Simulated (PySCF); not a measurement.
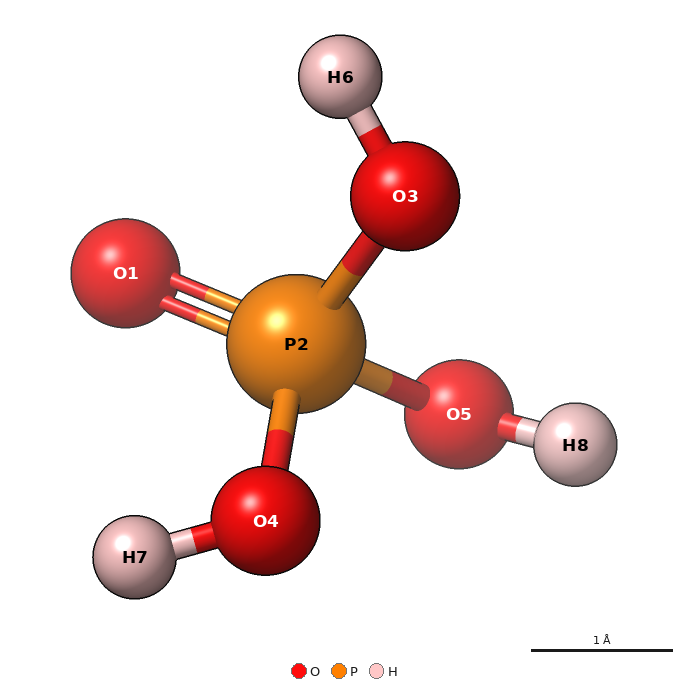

Orthographic view. Depth is shown by fading: the farther an atom, the more it takes the colour of the background. The computed structure is the end point of a PBE0-D3(BJ)/def2-SVP optimisation. No frequency run is at hand to confirm it as a minimum.

Write a Z-matrix (Å, degrees) in the order of the atom numbers, with these reference atoms: 2 to 1; 3 to 2, 1; 4 to 2, 1, 3; 5 to 2, 1, 4; 6 to 3, 2, 1; 7 to 4, 2, 1; 8 to 5, 2, 1.

```
O  
P    1   1.471
O    2   1.613   1   116.2
O    2   1.611   1   115.6   3   119.6
O    2   1.600   1   114.9   4   120.4
H    3   0.966   2   110.1   1     0.1
H    4   0.965   2   109.9   1     0.7
H    5   0.965   2   113.5   1   172.4
```

Timing: the PBE0-D3(BJ)/def2-SVP geometry optimisation behind this (8 atoms in its input) needed 12 s on one thread of Arm Neoverse V1, with a peak memory of 0.38 GiB. The host was shared, so the time is rough.
